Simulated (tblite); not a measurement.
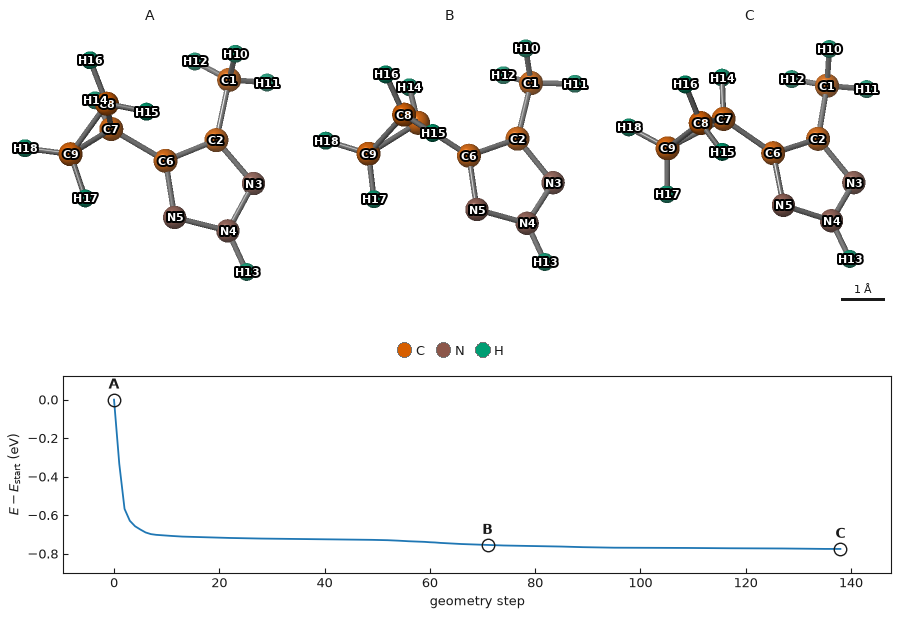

Frames of a relaxation of C6H9N3, marked on the history of the run. Style: ball-and-stick. Shown at a tilt.

The calculation used GFN2-xTB geometry optimisation, gas phase in tblite 0.8.0. 

**What happens along the run?**

The atom that moves furthest after the best rigid fit is H15 (1.19 Å). Largest moves by element: H 1.19 Å, C 0.60 Å, N 0.60 Å. Some distances before and after: C9–H17 1.135 → 1.079 Å, N4–H13 1.060 → 1.008 Å, C8–H15 1.122 → 1.079 Å, N5–C6 1.363 → 1.328 Å. Among the angles between lasting bonds that change: N3–N4–N5 108.1° → 115.2°, C7–C9–H17 110.0° → 116.9°, H10–C1–H11 114.8° → 109.3°. Groups turn about C6–C7 by about 55°. After 138 geometry steps the energy has fallen by 0.775 eV. From step 0 to 71: H15 moves most (0.72 Å), energy −0.755 eV. From step 71 to 138: H atoms move most (0.49 Å), energy −0.020 eV.

Run time: the GFN2-xTB geometry optimisation behind this (18 atoms in its input) took 0.68 s of wall time on one thread of Arm Neoverse V2, with a peak memory of 0.18 GiB. The host was shared, so the time is rough.
